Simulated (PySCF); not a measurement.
# C4H13NP2Si2: what the fields show

Input

```
{"job": {"kind": "uv", "xc": "CAM-B3LYP", "basis": "def2-SVPD", "ip": true}, "charge": 0, "multiplicity": 1}
C     -2.734741     0.414993    -0.567310
C     -2.423863     0.855707     0.879835
C     -1.180723     0.037614     1.273153
N     -0.554868    -0.321761     0.012444
Si     0.970266     0.293008    -0.510608
P      2.566124     0.192723     1.113289
Si     3.676547    -0.389621    -0.797293
P      1.931957    -0.960300    -2.157631
C     -1.647710    -0.624447    -0.895475
H     -3.745153    -0.005682    -0.676950
H     -2.664758     1.270622    -1.255064
H     -3.262207     0.676342     1.569015
H     -2.200542     1.932190     0.916598
H     -0.486326     0.582385     1.931068
H     -1.484205    -0.880619     1.812255
H      0.983863     1.709445    -1.017744
H      2.240912    -1.187008     1.330594
H      4.684151    -1.475838    -0.608459
H      4.355033     0.818297    -1.353770
H      1.716722    -2.138838    -1.369387
H     -1.321019    -0.601880    -1.946649
H     -2.024347    -1.646335    -0.696191
```

Run with:

```sh
OMP_NUM_THREADS=1 python probes_run.py task.json out
```

Geometry: PBE0-D3(BJ)/def2-SVP.

Level of theory: CAM-B3LYP/def2-SVPD, SCF density, gas phase (PySCF 2.14.0).

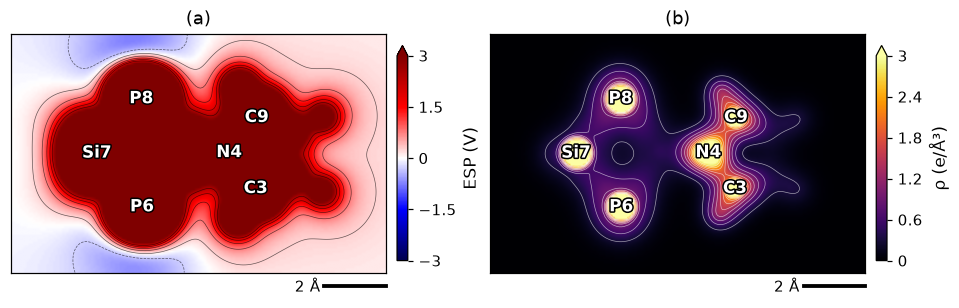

Figure 1. (a) electrostatic potential; (b) electron density on the plane of atoms C3, N4 and C9.

### Describe what can be read from this map.

Atoms in the plane: C, N, P and Si.
C–N (1.45 Å): ρ at the midpoint is about 1.9 e/Å³.
Si–P (2.29 Å): the density is about 0.69 e/Å³ at the midpoint, with its minimum of 0.61 e/Å³ about 0.8 Å from Si.
In this plane, outside the dense part of the molecule, the potential is most negative (−0.7 V) near P8.

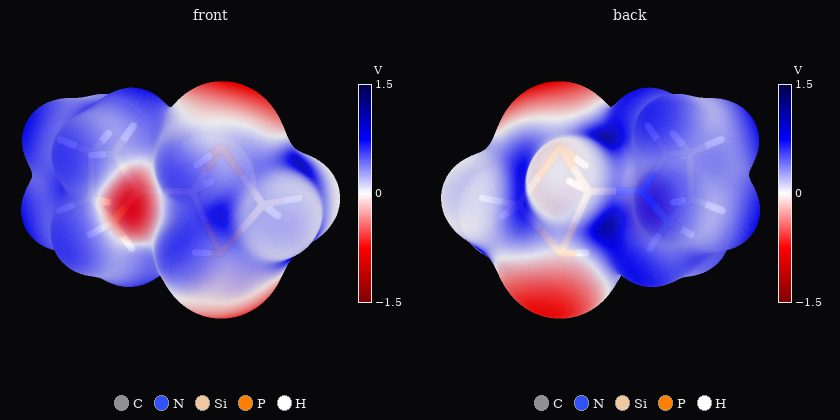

Figure 2. The molecular electrostatic potential painted on the density surface at 0.002 e/bohr³, seen from the front and from behind; the colour scale runs from red (negative) to blue (positive).

### Where is the surface potential most negative and most positive?

The most negative region (about −0.8 V) lies over N4, P6 and P8, the most positive (about +1.0 V) over Si5 and Si7.

Timing: the TDDFT CAM-B3LYP/def2-SVPD run behind this (22 atoms in its input) took 7.8 min of wall time on one thread of Intel Xeon Platinum 8375C, with a peak memory of 1.7 GiB. The host was shared with other jobs.
